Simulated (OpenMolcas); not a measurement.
# One shape, several levels: doublet HF+

Aim: a comparison of 6 runs (ROMP2/def2-SVP, ROMP2/def2-SVPD, ROMP2/def2-TZVP, ROMP2/def2-TZVPD, ROMP2/def2-TZVPPD, ROMP2/def2-QZVPPD) of doublet HF+. 

The results are computed with OpenMolcas 26.06.

## (1) The molecule

HF+: 2 atoms, total charge +1, spin state doublet. As SMILES of the parent species, `F`. The coordinates come from a PBE0-D4/def2-TZVP relaxation. That shape belongs to the parent species and isn't relaxed for this state.

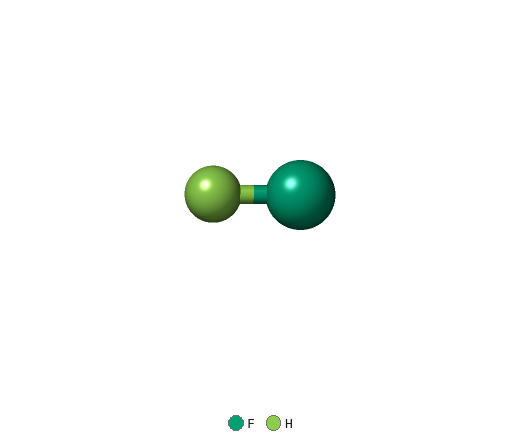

Viewed from a chosen angle; fluorine teal, hydrogen green.

## (2) The energy at ROMP2/def2-SVP (run 1)

Input file job.inp:

```
&GATEWAY
  BasLib=$CurrDir
  Coord
  2
  angstrom
  F       -0.390000       0.144600      -0.196400
  H        0.390000      -0.144600       0.196400
  Basis=def2-SVP
  Group=NoSym

&SEWARD

&SCF
  UHF
  Charge=1
  Spin=2
  PrOrbitals=1 1

&RASSCF
  FileOrb=$Project.UnaOrb
  Spin=2
  Nactel=1 0 0
  Inactive=4
  Ras2=1
  OutOrbitals=Canonical
  OrbListing=Nothing

&CASPT2
  IPEA=0.0
  Frozen=1
```

The basis set def2-SVP is read from a file made from the Basis Set Exchange's data (not shown).

Started as:

```
$ export MOLCAS_MEM=1860
$ pymolcas job.inp > job.log
```

Output:

```text
--- Start Module: gateway ---
[...]
--- Stop Module: gateway /rc=_RC_ALL_IS_WELL_ ---
[...]
      Basis functions           19
[...]
       Convergence after  20 Iterations
[...]
::    Total SCF energy                                -99.4079500901
[...]
      Total spin, S                                     0.5018445303
[...]
--- Start Module: rasscf ---
[...]
      Number of active orbitals                  1
[...]
      Spin quantum number                      0.5
[...]
      Active orbitals                            1
[...]
      Number of CSFs                             1
[...]
      Number of root(s) required                 1
[...]
      Convergence after  5 iterations
[...]
      printout of CI-coefficients larger than  0.05 for root  1
      energy=     -99.403773
      conf/sym  1     Coeff  Weight
             1  u   1.00000 1.00000
      Natural orbitals and occupation numbers for root  1
      sym 1:   1.000000
      ************************************************************************************************************************
      *                                                    Final results                                                     *
[...]
::    RASSCF root number  1 Total energy:    -99.40377278
[...]
      Total electronic charge=    9.000000
      Total            charge=    1.000000
[...]
      Dipole Moment (debye):
      Origin of the operator (angstrom)=   -0.3507    0.1300   -0.1766
                   X=  2.0665E+00               Y= -7.6621E-01               Z=  1.0407E+00           Total=  2.4373E+00
      Center of Charge (angstrom)
[...]
--- Stop Module: rasscf /rc=_RC_ALL_IS_WELL_ ---
--- Start Module: caspt2 ---
[...]
      E2 (Variational):          -0.1526612270
      Total energy:             -99.5564340073
[...]
      Reference weight:           0.97062
[...]
::    CASPT2 Root  1     Total energy:    -99.55643401
[...]
```

Wall time 2.1 s (1 thread of Arm Neoverse V2, shared host); peak memory 0.37 GiB.

## (3) The energy at ROMP2/def2-SVPD (run 2)

Input file job.input:

```
>>> EXPORT MOLCAS_PRINT=2
&GATEWAY
BASLIB=$CurrDir
COORD
2
angstrom
F       -0.390000       0.144600      -0.196400
H        0.390000      -0.144600       0.196400
BASIS=def2-SVPD
GROUP=NoSym
&SEWARD
&SCF
UHF
CHARGE=1
SPIN=2
PRORBITALS=1 1
&RASSCF
FILEORB=$Project.UnaOrb
SPIN=2
NACTEL=1 0 0
INACTIVE=4
RAS2=1
OUTORBITALS=Canonical
ORBLISTING=Nothing
&CASPT2
IPEA=0.0
FROZEN=1
```

The basis set def2-SVPD is read from a file made from the Basis Set Exchange's data (not shown).

Started as:

```
$ export MOLCAS_MEM=1860
$ pymolcas job.input > job.log
```

Output:

```text
--- Start Module: gateway ---
[...]
--- Stop Module: gateway /rc=_RC_ALL_IS_WELL_ ---
[...]
      Basis functions           31
[...]
       Convergence after  19 Iterations
[...]
::    Total SCF energy                                -99.4109772484
[...]
      Total spin, S                                     0.5020591253
[...]
--- Start Module: rasscf ---
[...]
      Number of active orbitals                  1
[...]
      Spin quantum number                      0.5
[...]
      Active orbitals                            1
[...]
      Number of CSFs                             1
[...]
      Number of root(s) required                 1
[...]
      Convergence after  5 iterations
[...]
      printout of CI-coefficients larger than  0.05 for root  1
      energy=     -99.406628
      conf/sym  1     Coeff  Weight
             1  u   1.00000 1.00000
      Natural orbitals and occupation numbers for root  1
      sym 1:   1.000000
      ************************************************************************************************************************
      *                                                    Final results                                                     *
[...]
::    RASSCF root number  1 Total energy:    -99.40662756
[...]
      Total electronic charge=    9.000000
      Total            charge=    1.000000
[...]
      Dipole Moment (debye):
      Origin of the operator (angstrom)=   -0.3507    0.1300   -0.1766
                   X=  2.0392E+00               Y= -7.5607E-01               Z=  1.0269E+00           Total=  2.4051E+00
      Center of Charge (angstrom)
[...]
--- Stop Module: rasscf /rc=_RC_ALL_IS_WELL_ ---
--- Start Module: caspt2 ---
[...]
      E2 (Variational):          -0.1566083301
      Total energy:             -99.5632358931
[...]
      Reference weight:           0.96927
[...]
::    CASPT2 Root  1     Total energy:    -99.56323589
[...]
```

It took 2.3 s on 1 thread of Arm Neoverse V2, shared host; peak memory 0.37 GiB.

## (4) The energy at ROMP2/def2-TZVP (run 3)

Input file job.inp:

```
* FH ROMP2
&GATEWAY
BasLib
$CurrDir
Coord
2
angstrom
F       -0.390000       0.144600      -0.196400
H        0.390000      -0.144600       0.196400
Basis
def2-TZVP
Group
NoSym
&SEWARD
&SCF
UHF
Charge
1
Spin
2
PrOrbitals
1 1
&RASSCF
FileOrb
$Project.UnaOrb
Spin
2
Nactel
1 0 0
Inactive
4
Ras2
1
OutOrbitals
Canonical
OrbListing
Nothing
&CASPT2
IPEA
0.0
Frozen
1
```

The basis set def2-TZVP is read from a file made from the Basis Set Exchange's data (not shown).

Started as:

```
$ export MOLCAS_MEM=1860
$ pymolcas job.inp > job.log
```

Output:

```text
--- Start Module: gateway ---
[...]
--- Stop Module: gateway /rc=_RC_ALL_IS_WELL_ ---
[...]
      Basis functions           37
[...]
       Convergence after  20 Iterations
[...]
::    Total SCF energy                                -99.5380772192
[...]
      Total spin, S                                     0.5021591342
[...]
--- Start Module: rasscf ---
[...]
      Number of active orbitals                  1
[...]
      Spin quantum number                      0.5
[...]
      Active orbitals                            1
[...]
      Number of CSFs                             1
[...]
      Number of root(s) required                 1
[...]
      Convergence after  5 iterations
[...]
      printout of CI-coefficients larger than  0.05 for root  1
      energy=     -99.533011
      conf/sym  1     Coeff  Weight
             1  u   1.00000 1.00000
      Natural orbitals and occupation numbers for root  1
      sym 1:   1.000000
      ************************************************************************************************************************
      *                                                    Final results                                                     *
[...]
::    RASSCF root number  1 Total energy:    -99.53301113
[...]
      Total electronic charge=    9.000000
      Total            charge=    1.000000
[...]
      Dipole Moment (debye):
      Origin of the operator (angstrom)=   -0.3507    0.1300   -0.1766
                   X=  2.0486E+00               Y= -7.5957E-01               Z=  1.0317E+00           Total=  2.4162E+00
      Center of Charge (angstrom)
[...]
--- Stop Module: rasscf /rc=_RC_ALL_IS_WELL_ ---
--- Start Module: caspt2 ---
[...]
      E2 (Variational):          -0.2076875158
      Total energy:             -99.7406986438
[...]
      Reference weight:           0.96670
[...]
::    CASPT2 Root  1     Total energy:    -99.74069864
[...]
```

It took 2.4 s on 1 thread of Arm Neoverse V2, shared host; peak memory 0.37 GiB.

Runs 4 to 5 aren't shown in full; the table further down has their settings and results.

## (5) The energy at ROMP2/def2-QZVPPD (run 6)

Input file job.inp:

```
>>> EXPORT MOLCAS_PRINT=2

&GATEWAY
 BasLib=$CurrDir
 Coord
 2
 angstrom
 F       -0.390000       0.144600      -0.196400
 H        0.390000      -0.144600       0.196400
 Basis=def2-QZVPPD
 Group=NoSym

&SEWARD

&SCF
 UHF
 Charge=1
 Spin=2
 PrOrbitals=1 1

&RASSCF
 FileOrb=$Project.UnaOrb
 Spin=2
 Nactel=1 0 0
 Inactive=4
 Ras2=1
 OutOrbitals=Canonical
 OrbListing=Nothing

&CASPT2
 IPEA=0.0
 Frozen=1
```

The basis set def2-QZVPPD is read from a file made from the Basis Set Exchange's data (not shown).

Started as:

```
$ export MOLCAS_MEM=1860
$ pymolcas job.inp > job.log
```

Output:

```text
--- Start Module: gateway ---
[...]
--- Stop Module: gateway /rc=_RC_ALL_IS_WELL_ ---
[...]
      Basis functions           99
[...]
       Convergence after  19 Iterations
[...]
::    Total SCF energy                                -99.5444677481
[...]
      Total spin, S                                     0.5022490626
[...]
--- Start Module: rasscf ---
[...]
      Number of active orbitals                  1
[...]
      Spin quantum number                      0.5
[...]
      Active orbitals                            1
[...]
      Number of CSFs                             1
[...]
      Number of root(s) required                 1
[...]
      Convergence after  5 iterations
[...]
      printout of CI-coefficients larger than  0.05 for root  1
      energy=     -99.539248
      conf/sym  1     Coeff  Weight
             1  u   1.00000 1.00000
      Natural orbitals and occupation numbers for root  1
      sym 1:   1.000000
      ************************************************************************************************************************
      *                                                    Final results                                                     *
[...]
::    RASSCF root number  1 Total energy:    -99.53924809
[...]
      Total electronic charge=    9.000000
      Total            charge=    1.000000
[...]
      Dipole Moment (debye):
      Origin of the operator (angstrom)=   -0.3507    0.1300   -0.1766
                   X=  2.0198E+00               Y= -7.4889E-01               Z=  1.0172E+00           Total=  2.3823E+00
      Center of Charge (angstrom)
[...]
--- Stop Module: rasscf /rc=_RC_ALL_IS_WELL_ ---
[...]
--- Start Module: caspt2 ---
[...]
      E2 (Variational):          -0.2314579099
      Total energy:             -99.7707060027
[...]
      Reference weight:           0.96510
[...]
::    CASPT2 Root  1     Total energy:    -99.77070600
[...]
```

Wall time 15 s (1 thread of Arm Neoverse V2, shared host); peak memory 0.55 GiB.

## (6) All runs side by side

```
run              level  energy (Eh)  wall time
  1     ROMP2/def2-SVP   -99.556434      2.1 s
  2    ROMP2/def2-SVPD   -99.563236      2.3 s
  3    ROMP2/def2-TZVP   -99.740699      2.4 s
  4   ROMP2/def2-TZVPD   -99.742159      3.3 s
  5  ROMP2/def2-TZVPPD   -99.745408      4.2 s
  6  ROMP2/def2-QZVPPD   -99.770706       15 s
```

## (7) What came out

| quantity | value |
| --- | --- |
| run 6: total energy | -99.77071 Eh |

What this shows: Over the runs the total energy spans 5.831 eV. All runs together took 30 s, the longest 15 s.
